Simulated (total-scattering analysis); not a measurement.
# Chemical order in amorphous GaN

The sample is amorphous GaN at 300 K, 600 atoms in a periodic box. The method: classical molecular dynamics, Stillinger-Weber Ga-N potential (Bere and Serra, Philos. Mag. 86, 2159 (2006)). The density is 5.97 g/cm³, the mean pressure 5.0 GPa. All curves are averages over 8.0 ps. How it was made: 600 atoms placed at random at 5.4 g/cm³, melted at 5000 K for 8 ps, cooled at 100 K/ps. So fast a quench leaves no time for crystals.

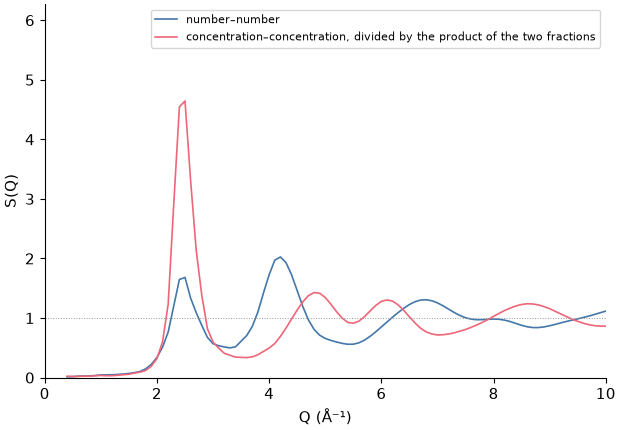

The number–number function only asks where atoms sit, not which kind they are. It is highest at 4.19 Å⁻¹. The concentration function asks how Ga and N are spread over those places. Its peak of 4.8 at 2.46 Å⁻¹ means that they alternate, in waves of 2π/2.46 = 2.6 Å (like atoms, both kinds taken together, are mostly 3.1 Å apart). In a random mix it would be 1 at every Q.

Unless a measurement is named, the values are calculated.

Run time: 77 s on 1 thread of Arm Neoverse V2, shared host (LAMMPS, dynamics of 69179 steps in all, GaN, 600 atoms).
